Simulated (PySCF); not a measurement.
**C2H3F3: geometry relaxation (part 1 of 2)**

- system: C2H3F3
- method: HF/3-21G, RHF (PySCF 2.14.0)

The geometry comes from this level: PBE0-D4/def2-TZVP symmetrised.

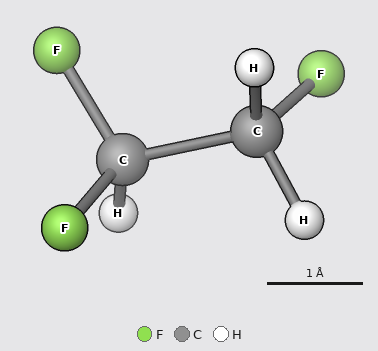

The structure as given in the input (ball-and-stick view, seen at a tilt). Bond lengths as drawn: C–C 1.51 Å, C–F 1.35 to 1.37 Å and C–H 1.09 Å.

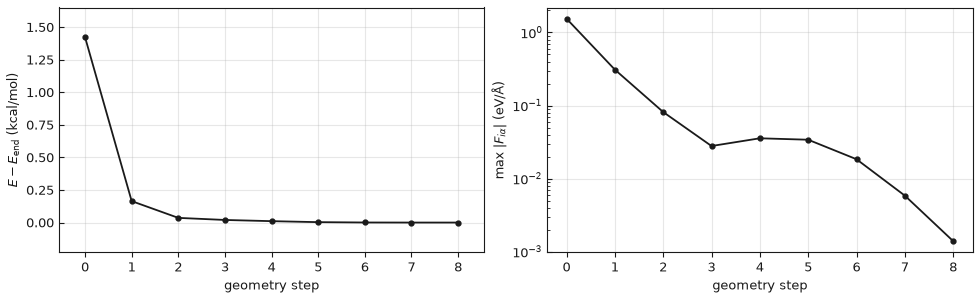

Progress of the relaxation, step by step (steps are counted from 0).

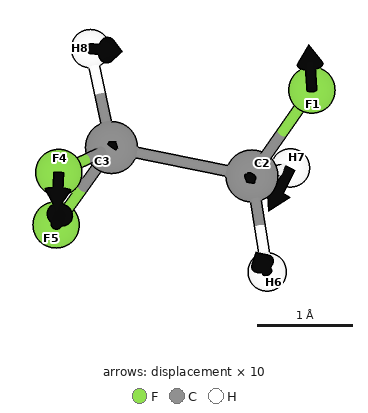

The starting structure with the displacements as black arrows, magnified 10 times (ball-and-stick view, seen at a tilt). The two geometries are laid on each other by the best rigid fit. Over 8 geometry steps the energy falls by 1.42 kcal/mol. Largest force component: 1.5 eV/Å at the start, 0.0014 eV/Å at the end. The largest move after the best rigid fit is that of F1, 0.055 Å. Largest moves by element: F 0.055 Å, H 0.052 Å, C 0.011 Å. Among the contacts that change: F1–C2 1.372 → 1.399 Å, C3–H8 1.095 → 1.071 Å, C3–F4 1.352 → 1.371 Å, C3–F5 1.356 → 1.375 Å. (Atoms are counted from 1 in the order of the input.)

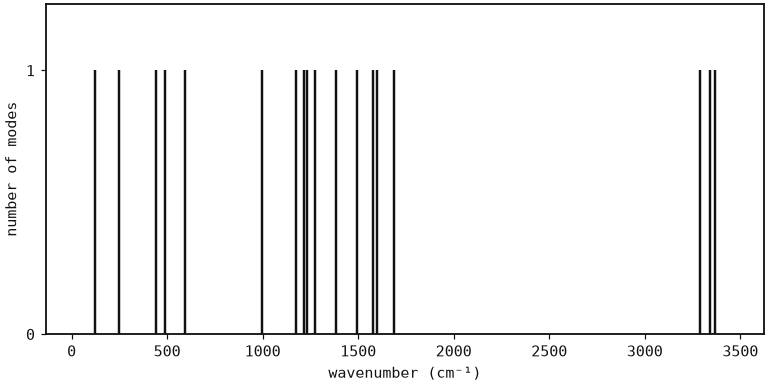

Harmonic vibrational wavenumbers from the force constants; neighbouring modes closer than 15 cm⁻¹ are counted in one stick. 18 modes from 123 to 3365 cm⁻¹, none imaginary.

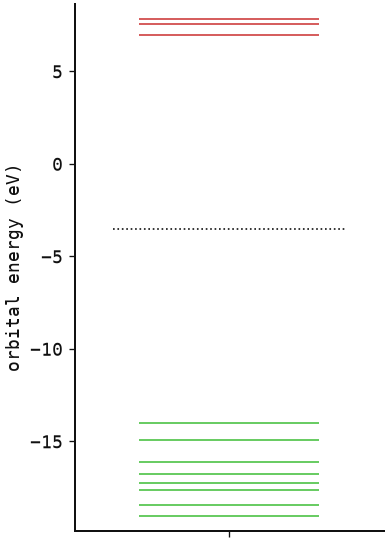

Orbital energies near the frontier; the dotted line parts filled from empty levels, and levels within 0.02 eV of each other stand side by side. Highest filled −14.02 eV, lowest empty 6.94 eV, 20.96 eV apart.

The input that produced these results follows, with the program's output.

### Input file (job.py)
```python
from pyscf import gto, symm
from pyscf.hessian import thermo
from pyscf.geomopt.geometric_solver import kernel as optimise

mol = gto.Mole()
mol.atom = '''
F     -2.438264    -0.805396     2.512837
C     -0.634332     0.850193     1.660003
C      0.048048     0.193514    -1.029266
F      1.278827    -2.042788    -1.114681
F      1.633150     2.000092    -1.919138
H      1.047335     0.706196     2.851854
H     -1.390789     2.770911     1.727089
H     -1.599226     0.071437    -2.274973
'''
mol.spin = 0
mol.unit = 'bohr'
mol.basis = '3-21g'
mol.max_memory = 1860
mol.verbose = 3
mol.build()

myscf = mol.RHF()
myscf.conv_tol = 1e-10
converged, mol_eq = optimise(myscf, maxsteps=80)
print('converged:', converged)
print(mol_eq.tostring())

myscf.reset(mol_eq)
mol = mol_eq
myscf.kernel()
e_final = myscf.e_tot
print('E(%s) = %.9f' % ('HF', e_final))
hess = myscf.Hessian().kernel()
modes = thermo.harmonic_analysis(mol, hess)
thermo.dump_normal_mode(mol, modes)
symm.geom.TOLERANCE = 1e-3  # for the symmetry number
th = thermo.thermo(myscf, modes['freq_au'], 298.15, 101325)
thermo.dump_thermo(mol, th)
```

Command:
```bash
OMP_NUM_THREADS=1 python job.py
```

### Output
```
#|     Arguments passed to driver run_optimizer():      |#
customengine              <pyscf.geomopt.geometric_solver.PySCFEngine object>
maxiter                   80
----------------------------------------------------------
Custom engine selected.
Bonds will be generated from interatomic distances less than 1.20 times sum of covalent radii
24 internal coordinates being used (instead of 24 Cartesians)
Internal coordinate system (atoms numbered from 1):
Distance 1-2
Distance 2-3
Distance 2-6
Distance 2-7
Distance 3-4
Distance 3-5
Distance 3-8
Angle 1-2-3
Angle 1-2-6
Angle 1-2-7
Angle 3-2-6
Angle 3-2-7
Angle 6-2-7
Angle 2-3-4
Angle 2-3-5
Angle 2-3-8
Angle 4-3-5
Angle 4-3-8
Angle 5-3-8
Dihedral 1-2-3-4
Dihedral 1-2-3-5
Dihedral 1-2-3-8
Dihedral 6-2-3-4
Dihedral 6-2-3-5
Dihedral 6-2-3-8
Dihedral 7-2-3-4
Dihedral 7-2-3-5
Dihedral 7-2-3-8
Translation-X 1-8
Translation-Y 1-8
Translation-Z 1-8
Rotation-A 1-8
Rotation-B 1-8
Rotation-C 1-8
<class 'geometric.internal.Distance'> : 7
<class 'geometric.internal.Angle'> : 12
<class 'geometric.internal.Dihedral'> : 9
<class 'geometric.internal.TranslationX'> : 1
<class 'geometric.internal.TranslationY'> : 1
<class 'geometric.internal.TranslationZ'> : 1
<class 'geometric.internal.RotationA'> : 1
<class 'geometric.internal.RotationB'> : 1
<class 'geometric.internal.RotationC'> : 1
> ===== Optimization Info: ====
> Job type: Energy minimization
> Maximum number of optimization cycles: 80
> Initial / maximum trust radius (Angstrom): 0.100 / 0.300
> Convergence Criteria:
> Will converge when all 5 criteria are reached:
>  |Delta-E| < 1.00e-06
>  RMS-Grad  < 3.00e-04
>  Max-Grad  < 4.50e-04
>  RMS-Disp  < 1.20e-03
>  Max-Disp  < 1.80e-03
> === End Optimization Info ===

Geometry optimization cycle 1
Cartesian coordinates (Angstrom)
 Atom        New coordinates             dX        dY        dZ
   F  -1.290274  -0.426197   1.329736    0.000000  0.000000  0.000000
   C  -0.335674   0.449903   0.878436    0.000000  0.000000  0.000000
   C   0.025426   0.102403  -0.544664    0.000000 -0.000000  0.000000
   F   0.676726  -1.080997  -0.589864    0.000000  0.000000  0.000000
   F   0.864226   1.058403  -1.015564    0.000000  0.000000  0.000000
   H   0.554226   0.373703   1.509136    0.000000  0.000000  0.000000
   H  -0.735974   1.466303   0.913936    0.000000  0.000000  0.000000
   H  -0.846274   0.037803  -1.203864    0.000000  0.000000  0.000000
converged SCF energy = -373.747445595678
--------------- RHF_Scanner gradients ---------------
         x                y                z
0 F     0.0155724121     0.0154001874    -0.0045734868
1 C    -0.0171641338    -0.0223233700    -0.0002964282
2 C     0.0301022969    -0.0010161720     0.0070425773
3 F    -0.0093494241     0.0172279594    -0.0022342103
4 F    -0.0101589053    -0.0143154100     0.0029256757
5 H     0.0074666472    -0.0025511478     0.0080898915
6 H    -0.0071062662     0.0094064036     0.0014621408
7 H    -0.0093626268    -0.0018284506    -0.0124161600
----------------------------------------------
cycle 1: E = -373.747445596  dE = -373.747  norm(grad) = 0.058909
Step    0 : Gradient = 2.083e-02/3.093e-02 (rms/max) Energy = -373.7474455957
Hessian Eigenvalues: 2.30000e-02 5.00000e-02 5.00000e-02 ... 5.05873e-01 5.37239e-01 5.46942e-01

Geometry optimization cycle 2
Cartesian coordinates (Angstrom)
 Atom        New coordinates             dX        dY        dZ
   F  -1.309412  -0.443312   1.314178   -0.019139 -0.017115 -0.015558
   C  -0.334764   0.451416   0.871243    0.000910  0.001513 -0.007193
   C   0.020436   0.101343  -0.544344   -0.004990 -0.001060  0.000320
   F   0.683776  -1.097539  -0.571298    0.007050 -0.016543  0.018566
   F   0.862195   1.085305  -1.001820   -0.002031  0.026902  0.013744
   H   0.552735   0.380656   1.476566   -0.001490  0.006953 -0.032570
   H  -0.708817   1.459477   0.894186    0.027157 -0.006826 -0.019750
   H  -0.853741   0.043978  -1.161423   -0.007467  0.006175  0.042441
converged SCF energy = -373.74945144975
--------------- RHF_Scanner gradients ---------------
         x                y                z
0 F     0.0008170581    -0.0000331037    -0.0003978939
1 C    -0.0057318727    -0.0029855794     0.0018601855
2 C     0.0060343124     0.0005764370    -0.0042725608
3 F    -0.0010025506    -0.0010668873     0.0018749396
4 F    -0.0011073765     0.0006968117     0.0015046891
5 H     0.0010155439     0.0013449850    -0.0021761593
6 H     0.0017652437     0.0001938349    -0.0012484743
7 H    -0.0017903583     0.0012735019     0.0028552742
----------------------------------------------
cycle 2: E = -373.74945145  dE = -0.00200585  norm(grad) = 0.0116601
Step    1 : Displace = 2.904e-02/4.353e-02 (rms/max) Trust = 1.000e-01 (=) Grad = 4.122e-03/7.416e-03 (rms/max) E (change) = -373.7494514498 (-2.006e-03) Quality = 0.869
Hessian Eigenvalues: 2.28296e-02 5.00000e-02 5.00000e-02 ... 4.86764e-01 5.29713e-01 5.46621e-01

Geometry optimization cycle 3
Cartesian coordinates (Angstrom)
 Atom        New coordinates             dX        dY        dZ
   F  -1.312025  -0.435629   1.316463   -0.002613  0.007683  0.002285
   C  -0.330317   0.455797   0.874618    0.004448  0.004381  0.003375
   C   0.014901   0.101285  -0.544329   -0.005535 -0.000058  0.000015
   F   0.688603  -1.092922  -0.579731    0.004827  0.004618 -0.008433
   F   0.858825   1.080752  -1.013237   -0.003370 -0.004553 -0.011416
   H   0.548342   0.376443   1.490434   -0.004393 -0.004212  0.013868
   H  -0.708866   1.461053   0.907939   -0.000049  0.001575  0.013754
   H  -0.847056   0.034545  -1.174870    0.006685 -0.009433 -0.013447
converged SCF energy = -373.74965648365
--------------- RHF_Scanner gradients ---------------
         x                y                z
0 F     0.0006018198     0.0003710703    -0.0001867031
1 C    -0.0006399869    -0.0001921441     0.0015857838
2 C    -0.0013726210     0.0002714098    -0.0013055245
3 F     0.0001566815    -0.0004330034    -0.0003985799
4 F     0.0000498609    -0.0004541554     0.0001427830
5 H    -0.0005307653     0.0010427870    -0.0001699555
6 H     0.0005726555    -0.0008015913     0.0001901336
7 H     0.0011623555     0.0001956271     0.0001420625
----------------------------------------------
cycle 3: E = -373.749656484  dE = -0.000205034  norm(grad) = 0.00340181
Step    2 : Displace = 1.207e-02/1.774e-02 (rms/max) Trust = 1.414e-01 (+) Grad = 1.203e-03/1.914e-03 (rms/max) E (change) = -373.7496564836 (-2.050e-04) Quality = 0.935
Hessian Eigenvalues: 2.13349e-02 5.00000e-02 5.00000e-02 ... 4.93664e-01 5.29800e-01 5.44742e-01

Geometry optimization cycle 4
Cartesian coordinates (Angstrom)
 Atom        New coordinates             dX        dY        dZ
   F  -1.314791  -0.433122   1.313011   -0.002766  0.002507 -0.003452
   C  -0.329235   0.456452   0.873467    0.001081  0.000655 -0.001151
   C   0.015543   0.101762  -0.543337    0.000642  0.000477  0.000992
   F   0.692232  -1.090349  -0.575862    0.003629  0.002573  0.003869
   F   0.855981   1.083153  -1.015634   -0.002844  0.002401 -0.002397
   H   0.549254   0.368816   1.489993    0.000912 -0.007628 -0.000441
   H  -0.707384   1.463315   0.907859    0.001482  0.002262 -0.000080
   H  -0.849192   0.031297  -1.172209   -0.002137 -0.003248  0.002660
converged SCF energy = -373.74968204008
--------------- RHF_Scanner gradients ---------------
         x                y                z
0 F     0.0004181961     0.0002211622    -0.0000330540
1 C    -0.0001416856    -0.0005426967     0.0000673119
2 C    -0.0003495094    -0.0000160913     0.0001807859
3 F    -0.0000692536    -0.0001557204    -0.0000932914
4 F     0.0002292423    -0.0000487330     0.0000692321
5 H     0.0001330944     0.0002586559     0.0000530685
6 H    -0.0002983085     0.0001268397     0.0000204411
7 H     0.0000782243     0.0001565837    -0.0002644941
----------------------------------------------
cycle 4: E = -373.74968204  dE = -2.55564e-05  norm(grad) = 0.00104408
Step    3 : Displace = 4.657e-03/7.725e-03 (rms/max) Trust = 2.000e-01 (+) Grad = 3.691e-04/5.649e-04 (rms/max) E (change) = -373.7496820401 (-2.556e-05) Quality = 1.316
Hessian Eigenvalues: 1.19849e-02 5.00000e-02 5.00000e-02 ... 4.79274e-01 5.36263e-01 5.48521e-01

Geometry optimization cycle 5
Cartesian coordinates (Angstrom)
 Atom        New coordinates             dX        dY        dZ
   F  -1.320559  -0.428868   1.308654   -0.005768  0.004253 -0.004358
   C  -0.328203   0.456905   0.873145    0.001032  0.000453 -0.000322
   C   0.016302   0.101883  -0.542720    0.000759  0.000120  0.000617
   F   0.698594  -1.086823  -0.573524    0.006361  0.003526  0.002338
   F   0.850387   1.086449  -1.020089   -0.005594  0.003296 -0.004455
   H   0.548240   0.360550   1.491305   -0.001014 -0.008265  0.001312
   H  -0.701692   1.465405   0.908819    0.005692  0.002090  0.000960
   H  -0.850661   0.025823  -1.168300   -0.001468 -0.005474  0.003909
converged SCF energy = -373.749696633908
--------------- RHF_Scanner gradients ---------------
         x                y                z
0 F    -0.0000332109    -0.0001676218     0.0001439997
1 C     0.0003626447     0.0000256771    -0.0005898955
2 C     0.0000420054    -0.0002607096     0.0006922653
3 F    -0.0001849274    -0.0000059793     0.0000629564
4 F     0.0002377427     0.0001851930    -0.0000463417
5 H     0.0001954926    -0.0000883418    -0.0000107819
6 H    -0.0004371168     0.0001372263    -0.0000429602
7 H    -0.0001826303     0.0001745562    -0.0002092421
----------------------------------------------
cycle 5: E = -373.749696634  dE = -1.45938e-05  norm(grad) = 0.00125527
Step    4 : Displace = 6.607e-03/8.459e-03 (rms/max) Trust = 2.828e-01 (+) Grad = 4.438e-04/7.409e-04 (rms/max) E (change) = -373.7496966339 (-1.459e-05) Quality = 1.474
Hessian Eigenvalues: 4.92316e-03 5.00000e-02 5.00000e-02 ... 5.19266e-01 5.35681e-01 5.79449e-01

Geometry optimization cycle 6
Cartesian coordinates (Angstrom)
 Atom        New coordinates             dX        dY        dZ
   F  -1.329428  -0.421783   1.302977   -0.008869  0.007085 -0.005677
   C  -0.327105   0.456865   0.873514    0.001097 -0.000040  0.000370
   C   0.017050   0.101648  -0.542527    0.000748 -0.000235  0.000194
   F   0.708625  -1.081617  -0.572381    0.010031  0.005206  0.001143
   F   0.841603   1.091000  -1.025981   -0.008785  0.004551 -0.005892
   H   0.545892   0.349928   1.494664   -0.002348 -0.010622  0.003359
   H  -0.691782   1.468307   0.910523    0.009910  0.002902  0.001704
   H  -0.852446   0.016976  -1.163502   -0.001785 -0.008847  0.004798
converged SCF energy = -373.749708839514
--------------- RHF_Scanner gradients ---------------
         x                y                z
0 F    -0.0003377659    -0.0003956940     0.0001586123
1 C     0.0006617668     0.0004645476    -0.0006541400
2 C     0.0002090447    -0.0003727963     0.0005094424
3 F    -0.0001900154     0.0001456565     0.0001494276
4 F     0.0001310676     0.0001942241    -0.0000313182
5 H     0.0001259715    -0.0002129899     0.0000116698
6 H    -0.0003247502     0.0000624018    -0.0000529231
7 H    -0.0002753192     0.0001146502    -0.0000907708
----------------------------------------------
cycle 6: E = -373.74970884  dE = -1.22056e-05  norm(grad) = 0.00149195
Step    5 : Displace = 9.800e-03/1.273e-02 (rms/max) Trust = 3.000e-01 (+) Grad = 5.275e-04/1.040e-03 (rms/max) E (change) = -373.7497088395 (-1.221e-05) Quality = 1.316
Hessian Eigenvalues: 3.51647e-03 5.00000e-02 5.00000e-02 ... 5.25193e-01 5.33719e-01 5.65720e-01

Geometry optimization cycle 7
Cartesian coordinates (Angstrom)
 Atom        New coordinates             dX        dY        dZ
   F  -1.334671  -0.417169   1.300944   -0.005242  0.004614 -0.002033
   C  -0.327087   0.456318   0.874161    0.000019 -0.000547  0.000647
   C   0.017418   0.101362  -0.542586    0.000368 -0.000286 -0.000059
   F   0.714570  -1.078819  -0.573141    0.005945  0.002798 -0.000760
   F   0.836468   1.093510  -1.028915   -0.005135  0.002511 -0.002934
   H   0.544169   0.344630   1.496700   -0.001723 -0.005298  0.002035
   H  -0.685664   1.469774   0.911582    0.006118  0.001467  0.001059
   H  -0.852794   0.011718  -1.161457   -0.000349 -0.005258  0.002045
converged SCF energy = -373.749713001292
--------------- RHF_Scanner gradients ---------------
         x                y                z
0 F    -0.0002614001    -0.0002660271     0.0000994277
1 C     0.0003502016     0.0003578776    -0.0002713983
2 C     0.0002109822    -0.0001879175     0.0002111433
3 F    -0.0001087587     0.0000962139     0.0000434353
4 F     0.0000233633     0.0000682285    -0.0000576751
5 H     0.0000197488    -0.0001165793    -0.0000194104
6 H    -0.0001238782     0.0000036843    -0.0000128758
7 H    -0.0001102589     0.0000445196     0.0000073533
----------------------------------------------
cycle 7: E = -373.749713001  dE = -4.16178e-06  norm(grad) = 0.000820576
Step    6 : Displace = 5.553e-03/7.304e-03 (rms/max) Trust = 3.000e-01 (=) Grad = 2.901e-04/5.695e-04 (rms/max) E (change) = -373.7497130013 (-4.162e-06) Quality = 1.258
Hessian Eigenvalues: 3.45272e-03 5.00000e-02 5.00000e-02 ... 4.74572e-01 5.36278e-01 5.42191e-01
```

The PySCF run behind this (8 atoms in its input) took 36 s on one thread of Intel Xeon at 2.5 GHz (Skylake/Cascade Lake). The host was shared with other jobs.
